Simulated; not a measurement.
# Single-point calculation, with input and output: WS$_{2}$

- system: WS$_{2}$ (slab, 6 atoms in the cell)
- method: DFT, PBE, dispersion d3bj, paw_fr, spin-orbit coupling, PAW set soft_1

The run did not end well.

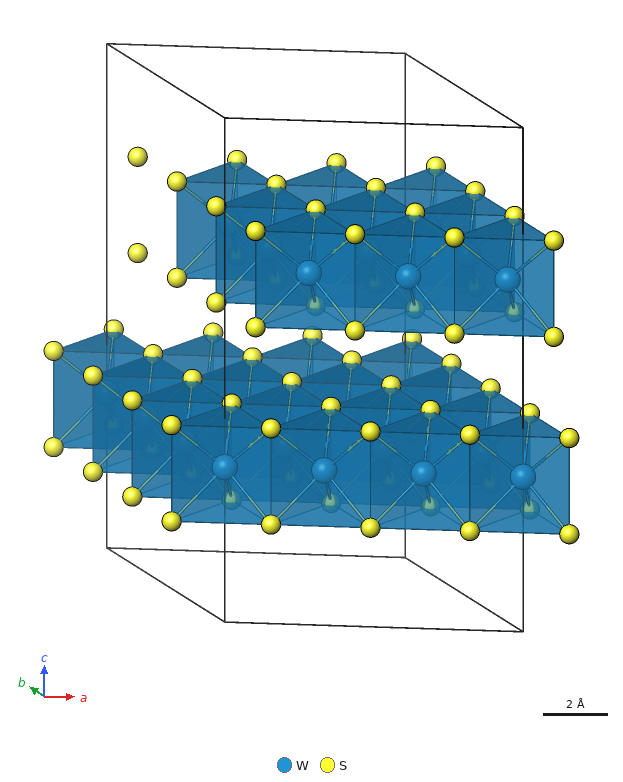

The structure as given in the input (polyhedral view of the 3 × 3 repeat of the cell, with the vacuum cut short, seen slightly off an axis; polyhedra are completed across the faces of the cell). An atom can appear more than once, as a periodic image.

Input:
```yaml
crystal:
  lattice:
    - [3.1595945778, 0.0, 0.0]
    - [-1.5797972889, 2.7362891701, 0.0]
    - [0.0, 0.0, 23.8037625957]
  atoms:
    - { symbol: W, position: [0.0, 0.0, 0.2552512707] }
    - { symbol: S, position: [0.3333333333, 0.6666666667, 0.3214567977] }
    - { symbol: S, position: [0.3333333333, 0.6666666667, 0.1890457436] }
    - { symbol: W, position: [0.8888888889, -0.8888888889, 0.5225149552] }
    - { symbol: S, position: [1.2222222222, -0.2222222222, 0.5887204823] }
    - { symbol: S, position: [1.2222222222, -0.2222222222, 0.4563094281] }
basis:
  ecutwfc: 420
kpoints:
  mp_grid: { grid: [9, 9, 1] }
hamiltonian:
  xc: pbe
  pseudopotentials: { kind: paw_fr, paw: { folder: soft_1 } }
  dispersion: d3bj
scf:
  occupations: { method: gaussian, width: 0.05 }
output:
  forces: true
  eigenvalues: true
efield:
  axis: 3
  dipole_correction: true
  ramp_width: 0.04
magnetization:
  noncollinear: true
  spin_orbit: true
```

Launched with:
```bash
dft run input.yaml --threads 1 --pin off --max-ram 3072MiB --backend cpu --events-out ev --progress --plain --runs-dir out
```

Log:
```
Engine: dft, aarch64-unknown-linux-gnu
Pseudopotentials: kind: paw_fr
Pseudopotential: W, paw, valence charge 14, recommended cutoff 420 eV (normal), [file]
Pseudopotential: S, paw, valence charge 6, recommended cutoff 420 eV (normal), [file]
Functional definition: PBE
  parameter kappa = 0.804
  parameter beta = 0.06672455060314922
  exchange = pbe_x(kappa = kappa, mu = beta*pi^2/3)
  correlation = pbe_c(beta = beta)
non-collinear run that drives no moment, with spin-orbit: no starting moment large enough to seed its density (crystal.atoms[].spin), no starting occupations that ask for one, no magnetisation constraint and no magnetic field, so the semilocal B_xc is pinned to zero
Crystal: 6 atoms, lattice volume = 205.797 Å³
Basis set: ecut = 420 eV, 3979 PW (Γ), exchange–correlation on 48×48×320 points (8 copies of the dense FFT grid, shifted against one another)
Bands: 64, of which v1, the nominal top of the filled ones, is band 52 counted from 1 (51 counted from 0)
Symmetry: 2 space group operations + 2 with time reversal
Space group: Cm (ITA 8), of the structure as read, at distance tolerance 5.9e-5 Å
k-points: 25 of 81 (time reversal used)
Projection manifold: j_resolved (fully-relativistic pseudo-atomic orbitals)
Non-local potential: W, projectors of the file, resolved by j, l = 0: 3, l = 1: 4, l = 2: 4, l = 3: 2
Non-local potential: S, projectors of the file, resolved by j, l = 0: 2, l = 1: 4, l = 2: 2
PAW form: soft (Blöchl's): semilocal exchange-correlation on the pseudo side does not see the compensation charge
PAW one-centre angular grid: W, 590 points (default); XC on 64 Gauss nodes
PAW one-centre angular grid: S, 110 points (default); XC on 64 Gauss nodes
Initial density: superposition of atomic densities (neutral atoms: chi_scale 0, normalization atom)
Initial wavefunctions: pseudopotential atomic-orbital guess
Functional: x = pbe(κ = 0.804, μ = 0.2195149727645171), c = pbe(β = 0.06672455060314922)
SCF iter   1: F=—  HF=-24437.251976 eV  |F-HF|=—  |Δ(HF+E_count)|=         —  Δρ=3.50e-2  dr2=2.91e0  dr2_m=0.00e0 (ungated)  ethr=3.10e-3  |M|=0.00e0 ∫|m|=0.00e0 μB  |m|>n=0.0e0 m-floor=0.0e0 τ_xc=0.0e0  β_m=0.30  p=0.000 e·Å  D=3.16e-7 V/Å  ΔV_dip=-0.00 eV  dr2_dipole=5.46e-10  V_vac-E_F(+/−)=5.60/5.60 eV  ⟨swp⟩=8.3  Hψ=9537  notcnv=0
efield: sawtooth ramp at fractional position 0.8689 (placed from the atoms, in the widest stretch of the axis that holds none; the zero of the levels goes with the place), width 0.0400; the density the first Hamiltonian is built on has a dipole p = 0.000 e·Å; the dipole correction subtracts the counter field D = 3.16e-7 V/Å, which shifts the + side's vacuum level by -0.00 eV against the − side's; the planar-averaged density in the ramp window peaks in size at 4.6e-7 e/Å³
preconditioner: auto → none  [insulator: Δε(μ)=1.421 eV  Ē_g=8.757 eV  σ=0.050 eV  W_gap=1.00  n_scr=16 (ndim 8)  ℏωp=15.5 eV  f_vac=0.457  D(μ)=0.00/eV (n_scr^D=0)  ε∞_Penn≈4.1]
SCF iter   2: F=—  HF=-24436.501425 eV  |F-HF|=—  |Δ(HF+E_count)|=   7.51e-1  Δρ=1.78e-2  dr2=6.24e-1  dr2_m=0.00e0 (ungated)  ethr=3.10e-3  |M|=0.00e0 ∫|m|=0.00e0 μB  |m|>n=0.0e0 m-floor=0.0e0 τ_xc=0.0e0  β_m=0.38  p=0.000 e·Å  D=9.61e-6 V/Å  ΔV_dip=-0.00 eV  dr2_dipole=3.72e-7  V_vac-E_F(+/−)=5.19/5.19 eV  ⟨swp⟩=2.5  Hψ=2808  notcnv=0  defer=156
SCF iter   3: F=—  HF=-24436.458001 eV  |F-HF|=—  |Δ(HF+E_count)|=   4.34e-2  Δρ=1.20e-2  dr2=6.36e-1  dr2_m=0.00e0 (ungated)  ethr=1.20e-3  |M|=0.00e0 ∫|m|=0.00e0 μB  |m|>n=0.0e0 m-floor=0.0e0 τ_xc=0.0e0  β_m=0.32  p=-0.000 e·Å  D=-4.32e-4 V/Å  ΔV_dip=0.01 eV  dr2_dipole=3.44e-6  V_vac-E_F(+/−)=4.33/4.32 eV  ⟨swp⟩=4.3  Hψ=3346  notcnv=0  defer=158
SCF iter   4: F=—  HF=-24436.362542 eV  |F-HF|=—  |Δ(HF+E_count)|=   9.55e-2  Δρ=6.13e-3  dr2=3.93e-2  dr2_m=0.00e0 (ungated)  ethr=1.20e-3  |M|=0.00e0 ∫|m|=0.00e0 μB  |m|>n=0.0e0 m-floor=0.0e0 τ_xc=0.0e0  β_m=0.48  p=0.000 e·Å  D=2.30e-5 V/Å  ΔV_dip=-0.00 eV  dr2_dipole=3.11e-6  V_vac-E_F(+/−)=4.67/4.67 eV  ⟨swp⟩=2.8  Hψ=2284  notcnv=0  defer=160
SCF iter   5: F=—  HF=-24436.366097 eV  |F-HF|=—  |Δ(HF+E_count)|=   3.56e-3  Δρ=1.64e-3  dr2=4.81e-2  dr2_m=0.00e0 (ungated)  ethr=7.55e-5  |M|=0.00e0 ∫|m|=0.00e0 μB  |m|>n=0.0e0 m-floor=0.0e0 τ_xc=0.0e0  β_m=0.48  p=-0.003 e·Å  D=-2.49e-3 V/Å  ΔV_dip=0.06 eV  dr2_dipole=3.96e-4  V_vac-E_F(+/−)=4.60/4.54 eV  ⟨swp⟩=2.8  Hψ=2687  notcnv=0  defer=158
SCF iter   6: F=—  HF=-24436.362137 eV  |F-HF|=—  |Δ(HF+E_count)|=   3.96e-3  Δρ=8.54e-4  dr2=4.63e-3  dr2_m=0.00e0 (ungated)  ethr=7.55e-5  |M|=0.00e0 ∫|m|=0.00e0 μB  |m|>n=0.0e0 m-floor=0.0e0 τ_xc=0.0e0  β_m=0.52  p=0.000 e·Å  D=2.51e-4 V/Å  ΔV_dip=-0.01 eV  dr2_dipole=1.30e-5  V_vac-E_F(+/−)=4.67/4.67 eV  ⟨swp⟩=2.1  Hψ=2004  notcnv=0  defer=158
SCF iter   7: F=—  HF=-24436.361314 eV  |F-HF|=—  |Δ(HF+E_count)|=   8.23e-4  Δρ=2.48e-4  dr2=1.57e-4  dr2_m=0.00e0 (ungated)  ethr=8.91e-6  |M|=0.00e0 ∫|m|=0.00e0 μB  |m|>n=0.0e0 m-floor=0.0e0 τ_xc=0.0e0  β_m=0.63  p=-0.001 e·Å  D=-5.83e-4 V/Å  ΔV_dip=0.01 eV  dr2_dipole=1.21e-5  V_vac-E_F(+/−)=4.63/4.61 eV  ⟨swp⟩=2.9  Hψ=2638  notcnv=0  defer=158
SCF iter   8: F=—  HF=-24436.361464 eV  |F-HF|=—  |Δ(HF+E_count)|=   1.50e-4  Δρ=2.36e-4  dr2=1.09e-3  dr2_m=0.00e0 (ungated)  ethr=3.02e-7  |M|=0.00e0 ∫|m|=0.00e0 μB  |m|>n=0.0e0 m-floor=0.0e0 τ_xc=0.0e0  β_m=0.63  p=0.003 e·Å  D=2.82e-3 V/Å  ΔV_dip=-0.07 eV  dr2_dipole=6.22e-4  V_vac-E_F(+/−)=4.59/4.66 eV  ⟨swp⟩=3.4  Hψ=3308  notcnv=0  defer=158
SCF iter   9: F=—  HF=-24436.361312 eV  |F-HF|=—  |Δ(HF+E_count)|=   1.52e-4  Δρ=4.87e-5  dr2=2.37e-5  dr2_m=0.00e0 (ungated)  ethr=3.02e-7  |M|=0.00e0 ∫|m|=0.00e0 μB  |m|>n=0.0e0 m-floor=0.0e0 τ_xc=0.0e0  β_m=0.57  p=0.000 e·Å  D=1.10e-4 V/Å  ΔV_dip=-0.00 eV  dr2_dipole=7.41e-6  V_vac-E_F(+/−)=4.63/4.63 eV  ⟨swp⟩=2.3  Hψ=2252  notcnv=0  defer=158
SCF iter  10: F=—  HF=-24436.361214 eV  |F-HF|=—  |Δ(HF+E_count)|=   9.84e-5  Δρ=3.10e-5  dr2=6.58e-6  dr2_m=0.00e0 (ungated)  ethr=4.56e-8  |M|=0.00e0 ∫|m|=0.00e0 μB  |m|>n=0.0e0 m-floor=0.0e0 τ_xc=0.0e0  β_m=0.44  p=-0.000 e·Å  D=-1.45e-4 V/Å  ΔV_dip=0.00 eV  dr2_dipole=2.35e-7  V_vac-E_F(+/−)=4.63/4.63 eV  ⟨swp⟩=2.0  Hψ=2165  notcnv=0  defer=158
SCF iter  11: F=—  HF=-24436.361213 eV  |F-HF|=—  |Δ(HF+E_count)|=   9.26e-7  Δρ=1.17e-5  dr2=2.71e-7  dr2_m=0.00e0 (ungated)  ethr=1.27e-8  |M|=0.00e0 ∫|m|=0.00e0 μB  |m|>n=0.0e0 m-floor=0.0e0 τ_xc=0.0e0  β_m=0.47  p=-0.000 e·Å  D=-2.01e-4 V/Å  ΔV_dip=0.00 eV  dr2_dipole=7.82e-10  V_vac-E_F(+/−)=4.63/4.62 eV  ⟨swp⟩=2.0  Hψ=2154  notcnv=0  defer=158
```

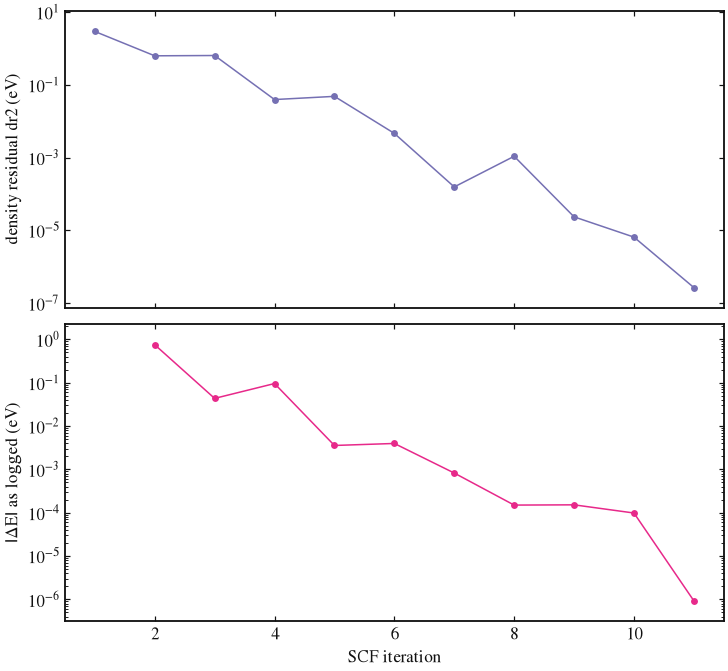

Convergence of the self-consistent field: density residual dr2 and size of the energy change against the SCF iteration. The run ended after 11 iterations.

Outcome:

```csv
quantity,value
outcome,stopped at the time limit
hardware,"1 thread of Arm Neoverse N1, 24 GiB of memory available, shared host"
wall time,3.1 min
peak memory,0.93 GiB
```

Diagnosis:

Settings chosen away from the usual ones: hamiltonian.pseudopotentials set to {"kind": "paw_fr"}; magnetization set to {"noncollinear": true, "spin_orbit": true}. The run was cut off by its time limit, so the output is incomplete.
